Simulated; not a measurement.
# Ge4I: a trial structure relaxed, part 2 of 2

Where does this trial cell of Ge4I go when cell and atoms are let free?

DFT PBE, scalar-relativistic, plane waves, PAW.

**4. Full relaxation**

The end of the coarse run is made exact in the group found at a tolerance of 0.06 Å and reduced to its primitive cell.

Input file input.yaml:

```yaml
crystal:
  lattice:
    - [5.4028585426, 0.0, 0.0]
    - [-2.7014292713, 4.6790127509, 0.0]
    - [0.0, 0.0, 6.7276551474]
  atoms:
    - { symbol: Ge, position: [0.5, 0.0, 0.5333740949] }
    - { symbol: Ge, position: [0.0, 0.5, 0.5333740949] }
    - { symbol: Ge, position: [0.5, 0.5, 0.5333740949] }
    - { symbol: Ge, position: [0.0, 0.0, 0.7061966345] }
    - { symbol: I, position: [0.0, 0.0, 0.1086081908] }
basis:
  ecutwfc: 420
kpoints:
  mp_grid: { grid: [9, 9, 6] }
hamiltonian:
  xc: pbe
scf:
  occupations: { method: gaussian, width: 0.1 }
output:
  forces: true
  stress: true
  eigenvalues: true
  write_density: true
  write_potential: true
  elf: true
  volumetric_format: npy
relax:
  adjacent_minimum: "off"
  f_tol: 0.01
  max_steps: 80
  cell: { stress_tol: 0.05 }
```

The run is started by

```console
$ dft run input.yaml --threads 1 --pin off --max-ram 2560MiB --backend cpu --events-out ev --progress --plain --runs-dir out
```

The log of the run, cut to the lines that bear on the results:

```text
Warning: RAYON_NUM_THREADS=1 ignored (pool sized by the plan → 1); use --threads N
[...]
Pseudopotentials: kind: paw
Pseudopotential: Ge, paw, valence charge 14, recommended cutoff 420 eV (normal), Ge.paw
Pseudopotential: I, paw, valence charge 17, recommended cutoff 420 eV (normal), I.paw
Functional definition: PBE
[...]
Crystal: 5 atoms, lattice volume = 170.075 Å³
Basis set: ecut = 420 eV, 3329 PW (Γ), exchange–correlation on 80×80×90 points (8 copies of the dense FFT grid, shifted against one another)
Bands: 44, of which v1, the nominal top of the filled ones, is band 37 counted from 1 (36 counted from 0)
Symmetry: 12 space group operations
Space group: P6mm (ITA 183), of the structure as read, at distance tolerance 5.5e-5 Å
k-points: 48 of 486 (time reversal used)
[...]
       -0.000000      -0.002846      -0.000000
        0.000000       0.000000      -0.003333
  P = ⅓ Tr σ = -0.0030 GPa (-0.030 kbar)
--- Band table (eV; the first three rows and the last of 48) ---
[...]
--- Relaxed structure (4 steps of the walk, 4 accepted, 1 SCFs on fresh bases) ---
  F+E_penalty+E_count = -24690.96020516 eV   max|allowed force component| = 3.974e-3 eV/Å   (the final SCF, on the basis selected at the relaxed cell)
  cell:  # Å, volume = 170.7368 Å³
    - [5.384481294299265, 6.800948054549709e-19, 9.703476168096103e-34]
    - [-2.6922406471496325, 4.663097587065277, -5.14470023873546e-35]
    - [1.2277680521726697e-33, -1.5590705424414855e-33, 6.799995786280714]
  atoms:
    - { symbol: Ge, position: [0.5, 7.016621073575886e-35, 0.53388337770574] }
    - { symbol: Ge, position: [-3.248606663894442e-35, 0.5, 0.53388337770574] }
    - { symbol: Ge, position: [0.5, 0.5, 0.53388337770574] }
    - { symbol: Ge, position: [1.2107496381647974e-34, -2.4010602108411552e-35, 0.7084829877983851] }
    - { symbol: I, position: [8.874425642791922e-35, 2.91557311316426e-34, 0.10479398908439488] }
```

Run time: 3.1 min. Hardware: 1 thread of Arm Neoverse V2, shared host; peak memory 0.63 GiB.

Step by step:

| step | E - E(step 1) (eV/cell) | largest force component (eV/Å) | pressure (GPa) | volume (Å³) |
| --- | --- | --- | --- | --- |
| 1 | 0.0000 | 0.0332 | -0.09 | 170.08 |
| 2 | -0.0008 | 0.0306 | -0.01 | 170.07 |
| 3 | -0.0009 | 0.0430 | 0.04 | 170.31 |
| 4 | -0.0012 | 0.0041 | 0.00 | 170.74 |
| 5 | -0.0012 | 0.0040 | 0.00 | 170.74 |

Step 1 is the start. Step 5 repeats the geometry before it on a plane-wave basis chosen anew for that cell, so its energy need not be comparable with the rows above.

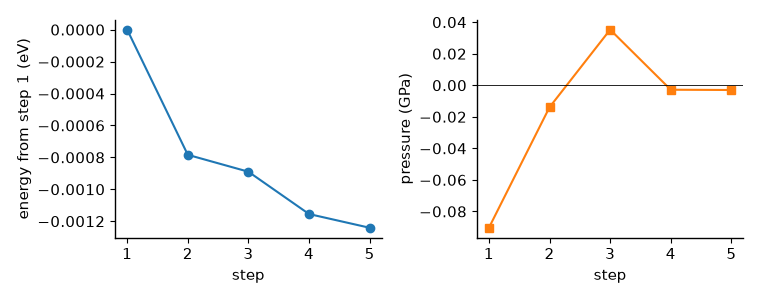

Energy and pressure along the relaxation.

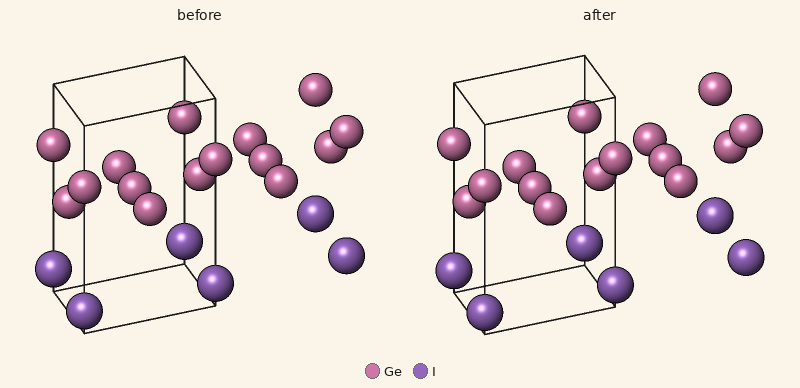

Before and after, at one scale. The change is too small to see at this scale.

|  | before | after | change |
| --- | --- | --- | --- |
| a (Å) | 5.403 | 5.384 | -0.3 % |
| b (Å) | 5.403 | 5.384 | -0.3 % |
| c (Å) | 6.728 | 6.800 | +1.1 % |
| volume (Å³/atom) | 34.02 | 34.15 | +0.4 % |
| shortest distance (Å) | 2.701 | 2.692 | -0.3 % |
| space group (0.01 Å) | P6mm | P6mm | same |

The run keeps the 12 symmetry operations of the start, so it could not have lowered the symmetry.

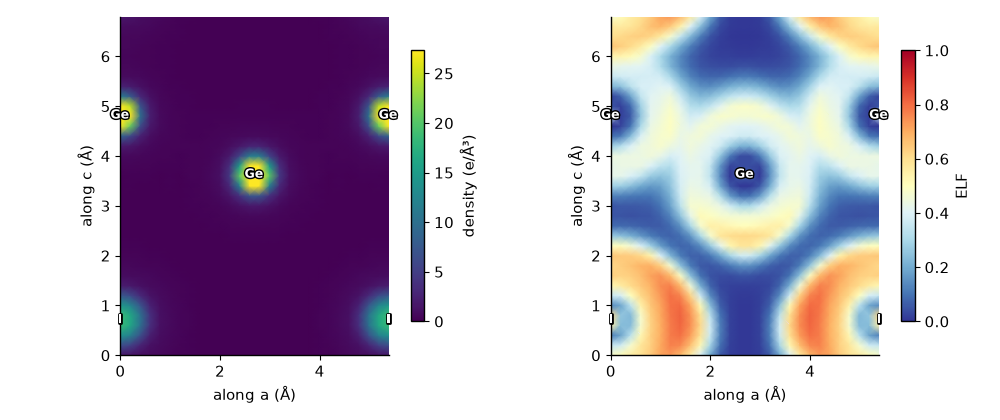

Density (left) and ELF (right) in a lattice plane of the grid's cell (edges 5.38 and 6.80 Å, at 0.000 of the third edge), which holds Ge and I. Only atoms in the plane are labelled; the density scale stops at 27.33 e/Å³. Both are smooth fields of the valence electrons: close to the nuclei they are not physical.

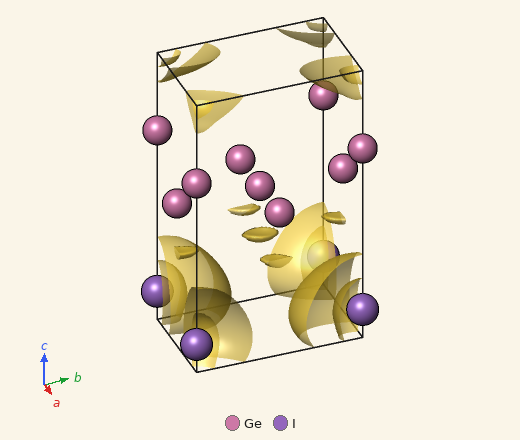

Surface of ELF = 0.59, drawn in one cell.

Outside the cores ELF peaks at 0.81 beside I, off the lines to its neighbours, 1.3 Å from I; 0.65 on the I–Ge line, 1.3 Å from I; 0.61 beside Ge, off the lines to its neighbours, 1.2 Å from Ge.

**5. Summary of results**

What follows sums up all 2 parts. Changes of volume or cell count from the first structure of part 1.

| quantity | value |
| --- | --- |
| symmetry at the end (tolerance 0.05 Å) | space group P6mm (No. 183) |
| conventional cell | a = 5.384 Å, b = 5.384 Å, c = 6.800 Å, α = 90.00°, β = 90.00°, γ = 120.00° |
| volume | 34.15 Å³/atom |
| energy over the elements | +0.38 eV/atom |
| gap on the mesh | none (metal) |

**Reading.** The space group P6mm (No. 183) is kept, and the volume per atom grows by 85.7 % from the first guess. With a positive formation energy it can't be a ground state. No finished test with a distortion of lower symmetry is shown, so the end may be a saddle point. The runs treat I without spin-orbit coupling. The final runs have no spin polarisation, so no magnetic state was tried and one may lie lower. Layers here are held mostly by dispersion, which this level lacks, so their spacing and the stiffness across them are unreliable there. Where forces pass 15 eV/Å atoms stand far too close, the PAW spheres overlap strongly and those numbers are rough.
